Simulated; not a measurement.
# Relaxation around Pt on the Al site in AlN

Pt on the Al site in AlN, a crystal with space group F4̄3m: neutral, in a supercell of 54 atoms whose total spin moment was set to 1 μB. The atoms were relaxed with r²SCAN.

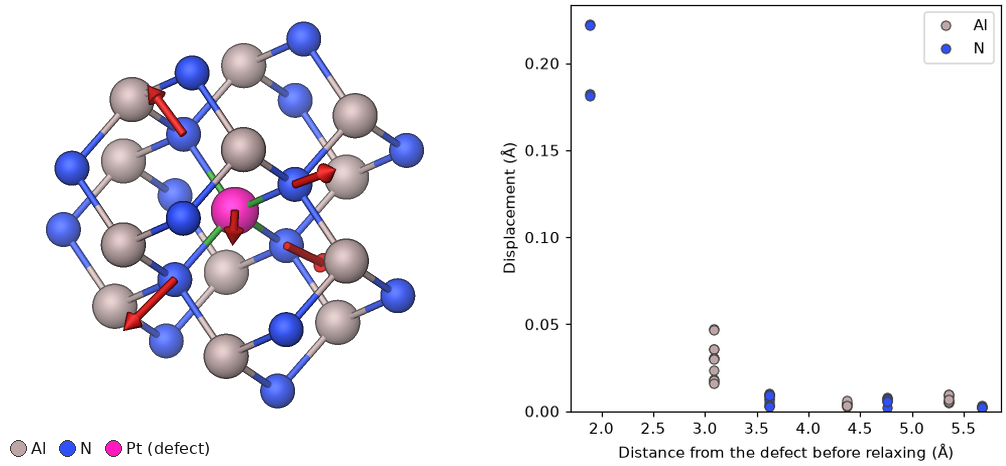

Left: the surroundings of the defect before relaxing, with arrows 7 times as long as the displacements. Right: how far each other atom moves.

The nearest neighbours of the Pt atom are four N. Their distance from it grows from 1.89 to 2.10 Å on average. They don't all do so alike: afterwards they lie between 2.06 and 2.14 Å away. Pt itself leaves the site's centre by 0.11 Å. The largest displacement of another atom is 0.22 Å; beyond 4.6 Å, half the shortest distance between a defect and its periodic image, no atom moves by more than 0.01 Å.

Cost of the run (relaxation of atoms, r2SCAN, spin-polarised, Al26PtN27, 54 atoms, k-mesh 1×1×1, cutoff 500 eV): 3.5 min of wall time on 4 threads of Arm Neoverse V1, shared host.
